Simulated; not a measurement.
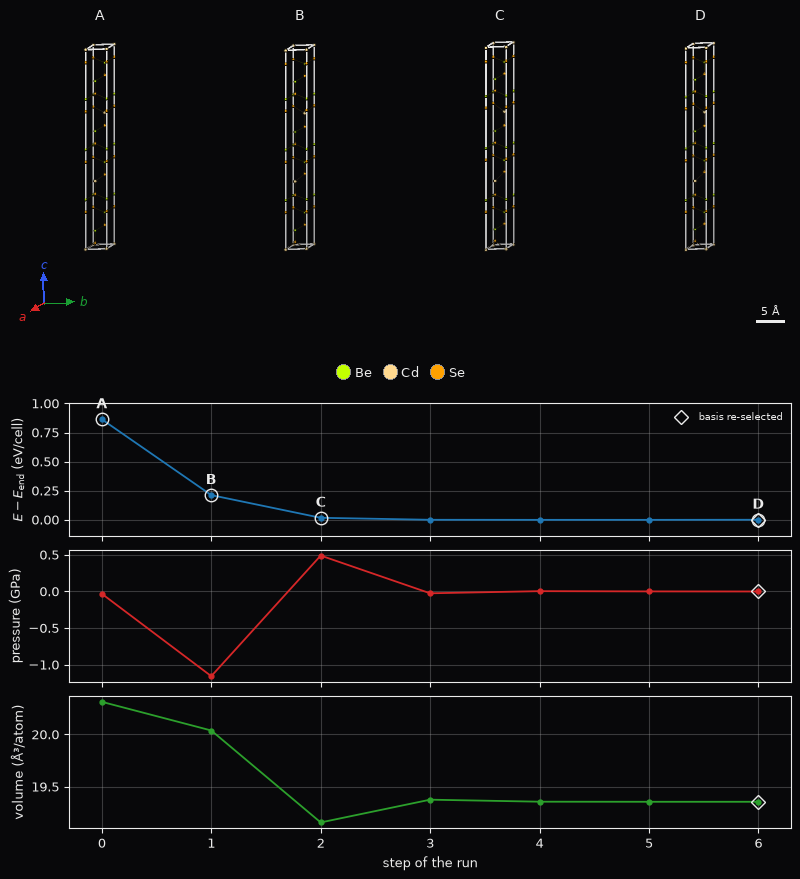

Frames of a relaxation of a crystal of Be₃CdSe₄ (built on the Mn3CdTe4-160 type type), marked on the history of the run. The picture is a ball-and-stick view of the conventional cell (3 times the calculation's cell), seen slightly off an axis. Lengths and directions refer to the drawn axes.

Theory: DFT, PBEsol, plane waves, PAW. (plane-wave cutoff 420 eV; k-point mesh 6 × 6 × 6; occupations fermi dirac; smearing width 0.03 eV; no spin polarisation; cell and atoms relaxed; force threshold 0.01 eV/Å; at most 120 steps)

**What happens along the run?**

The energy falls by 0.864 eV per cell of the calculation in 5 accepted moves (6 points after the start). The largest force component goes from 2.7 to 0.0031 eV/Å. The pressure goes from −0.03 to 0.00 GPa. At 1 point the geometry stayed and the basis and grid were re-selected for the new cell (energy shift of 0.8 meV per cell of the calculation at most each time). The atom that moves furthest relative to the cell is a Se atom (0.34 Å along +c). Largest moves by element: Se 0.34 Å, Be 0.23 Å, Cd 0.11 Å. The drawn cell changes as follows: a = b 3.869 → 3.762 Å (−2.8 %), c 37.605 → 37.896 Å (+0.8 %); the volume changes by −4.7 %. Some distances before and after: Cd–Se 2.416 → 2.586 Å, Cd–Se 2.401 → 2.548 Å, Be–Se 2.354 → 2.211 Å, Be–Se 2.311 → 2.193 Å. Bond angles that change, for instance: Cd–Se–Cd 107.4° → 95.2°, Se–Cd–Se 107.4° → 95.2°, Be–Se–Cd 111.5° → 121.5°. The space group stays R3m (No. 160). Cost: 48 s on 4 threads of Arm Neoverse V1, with other jobs on the host, peak memory 0.61 GiB. Energy changes below include the shifts from bases selected anew. From step 0 to 1: a Se atom moves most (0.19 Å), volume −1.4 %, energy −0.652 eV per cell of the calculation. From step 1 to 2: a Se atom moves most (0.18 Å), volume −4.4 %, energy −0.195 eV per cell of the calculation. From step 2 to 6: a Se atom moves most (0.04 Å), volume +1.0 %, energy −16.8 meV per cell of the calculation.
